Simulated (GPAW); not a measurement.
## H2 in line between two Rh chains: current against bias, fitted and tested on a withheld row

System: H2 in line between two Rh chains, 16 Rh and 2 H in the cell. Cell as run: a = 9.000, b = 9.000, c = 38.156 Å, angles 90.0, 90.0, 90.0°, 18 atoms. From the study “Ballistic transport through H2 in line between two Rh chains, from relaxation to T(E)”.

Method: GPAW LCAO, PAW setups; relaxation of the junction within the symmetry of its start, lead ends held; GPAW LCAO, PAW setups; Landauer transmission from Green's functions with principal layers (ASE), zero bias (GPAW 26.7.0). Settings shared by all rows: DZP basis, PBE, grid spacing 0.2 Å, smearing width 0.1 eV, energies (-2, 2, 0.025) eV, broadening 0.0001 eV, 1×1×2 SCF mesh, 10 k-points along the leads, period 11.5 Å, temperature 300 K. The leads kept an estimated spacing and the cell its length, so the junction may be under some tension or compression. The geometry comes from the orbital basis, which tends to overbind, and kept the symmetry of the start, so a structure of lower symmetry may lie lower. The run had no spin polarisation, so a magnetic state, which chains and small molecules with open shells often have, wasn't tested. The currents use the zero-bias T(E) throughout, which holds only while the bias is small against the distance to the nearest feature.

Current through one cell, from the zero-bias transmission. not self-consistent under bias; the bias window is split evenly.

Computed values, one withheld:

```csv
bias (V),current (μA)
0.1,9.4
0.2,18.8
0.5,46.8
1,91.8
1.5,?
2,167.3
```

**Question.** What current should the row at bias = 1.5 V hold? Fit a suitable law to the other rows.

**Law.** With a transmission fixed at zero bias and a window split evenly, the current is odd in the bias: the first term is the conductance and the next ones follow the change of the transmission across the window. In symbols, I = c1 V + c3 V³ + c5 V⁵, with current in μA.

**Fit.** Least squares on 5 rows gives c1 = 94.15, c3 = -2.2562 and c5 = -0.092188.

```csv
bias (V),computed,fit,computed − fit
0.1,9.4,9.41,-0.01
0.2,18.8,18.81,-0.01
0.5,46.8,46.79,0.01
1,91.8,91.80,0.00
2,167.3,167.30,0.00
```

In this fit the linear term is a conductance of 1.22 G₀ (G₀ = 77.48 μS).

**Prediction.** At bias = 1.5 V the law predicts 132.91 μA. The computed value is 134.0 μA, 1.09 above the prediction (0.8 % of it). The row lies between fitted rows, so this is an interpolation.

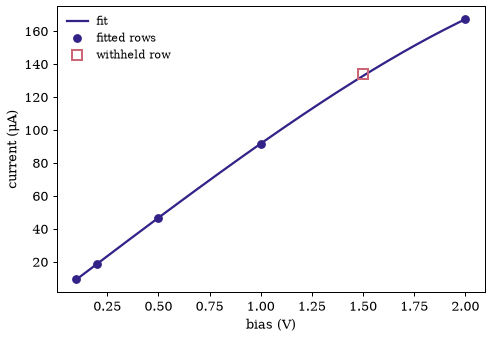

The rows, the fitted law and the withheld row.

Run time: 3.7 min on 1 thread of Arm Neoverse V2, shared host (GPAW, transmission, PBE, LCAO, HRh8, 18 atoms, k-mesh 1×1×2, basis dzp, transverse mesh 1×1).

[Logs are printed without paths, hosts, clocks, repeated set-up lines and the standing remarks that a program may print on its own settings, such as how far it seeks lower states.]

[Hosts, paths, dates, database ids (printed as entryN), source tags and the programs' standing remarks are cut or masked in the printed files.]
